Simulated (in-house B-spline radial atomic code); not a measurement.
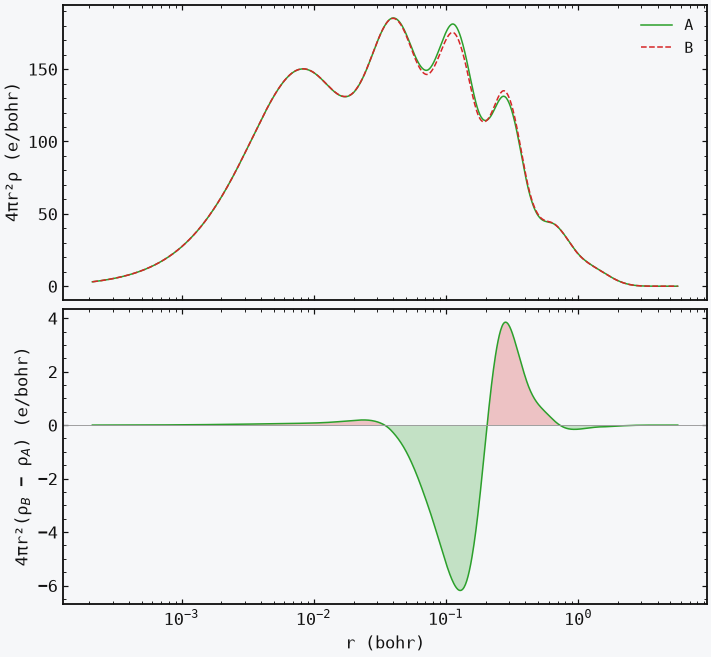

The Am⁵⁺ ion was computed in two configurations: [Ar] 3d9 4s2 4p6 4d10 4f14 5s2 5p6 5d10 5f5 6s2 6p6 (3d3/2: 4, 3d5/2: 5, 5f5/2: 2.1429, 5f7/2: 2.8571); [Kr] 4d9 4f14 5s2 5p6 5d10 5f5 6s2 6p6 (4d3/2: 4, 4d5/2: 5, 5f5/2: 2.1429, 5f7/2: 2.8571). Method: Dirac-Hartree-Fock, average of configuration, Fermi nucleus, basis-set limit; computed with an in-house B-spline radial code.

The plot shows both radial densities and the radial density of run B less that of run A; on the logarithmic r axis, areas aren't charges.

### Assign A and B and describe the change of the density.

A is [Kr] 4d9 4f14 5s2 5p6 5d10 5f5 6s2 6p6 (4d3/2: 4, 4d5/2: 5, 5f5/2: 2.1429, 5f7/2: 2.8571); B is [Ar] 3d9 4s2 4p6 4d10 4f14 5s2 5p6 5d10 5f5 6s2 6p6 (3d3/2: 4, 3d5/2: 5, 5f5/2: 2.1429, 5f7/2: 2.8571). B holds 0.75 electrons more than A where the difference is positive (most at r = 0.28 bohr) and 0.75 electrons fewer where it is negative (most at r = 0.13 bohr), with no net change. The energy of B less that of A is 3063 eV.

Run times: of two timed runs behind this, the shorter took 1.8 s of wall time and the longer 1.9 s, on one thread (processor not recorded).
